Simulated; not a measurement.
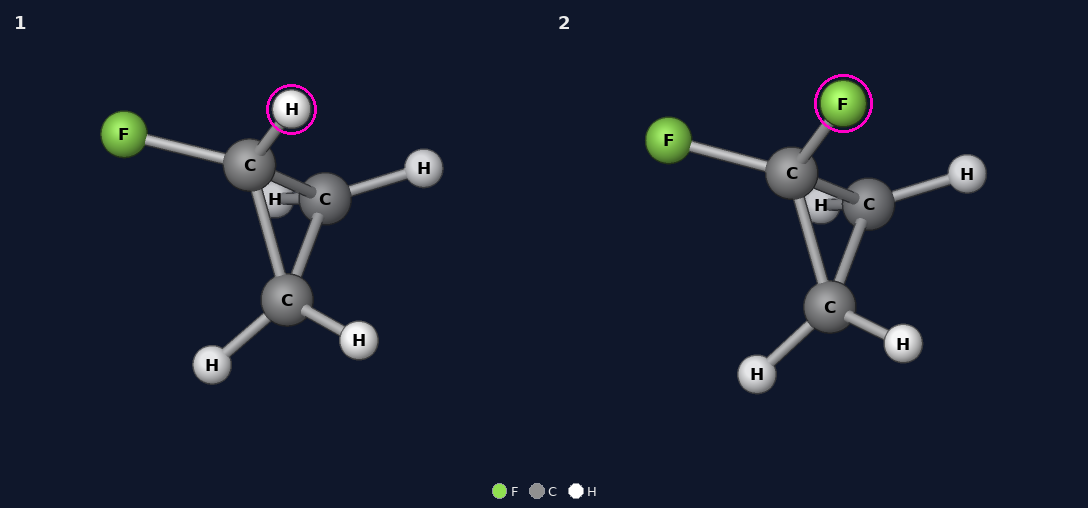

2 molecules with one skeleton, seen from the same side and at one scale; the atom that differs is circled. Each species is neutral and a spin singlet. Computed geometries: PBE0-D4/def2-TZVP optimisations, one conformation each. Properties computed with an electronic-structure code.

One atom differs, called X below: H in panel 1, F in panel 2. Their formulas are C3H5F (`FC1CC1`), C3H4F2 (`FC1(F)CC1`).

**In which is the dipole moment larger (PBE0-D4/def2-TZVP)?**

In panel 2 (X = F).

**In which is the harmonic zero-point energy higher (PBE0-D4/def2-TZVP)?**

In panel 1 (X = H).

Give the values. With PBE0-D4/def2-TZVP: length of X–C (Å), angle F–C–X (°), dipole moment (D), harmonic zero-point energy (kJ/mol). With ωB97M-V/def2-SVP: HOMO energy (Kohn–Sham orbital) (eV), HOMO–LUMO gap (eV).

| quantity | 1 (H) | 2 (F) | 2 − 1 |
| --- | --- | --- | --- |
| length of X–C (Å) | 1.084 | 1.343 | +0.259 |
| angle F–C–X (°) | 111.4 | 109.3 | −2.1 |
| dipole moment (D) | 1.70 | 2.19 | +0.49 |
| harmonic zero-point energy (kJ/mol) | 193.9 | 173.0 | −20.9 |
| HOMO energy (Kohn–Sham orbital) (eV) | −10.47 | −10.60 | −0.13 |
| HOMO–LUMO gap (eV) | 14.18 | 14.44 | +0.26 |

Wall-clock times with 9 atoms in the input: wB97M-V/def2-SVP single point (2 runs), 4.1 to 4.8 s each; PBE0-D4/def2-TZVP relaxation (2 runs), 18 s each; PBE0-D4/def2-TZVP vibrational analysis (2 runs), 61 s to 2.3 min each. They ran on 2 threads (processor not recorded). This isn't a like-for-like benchmark. The program was a development build.
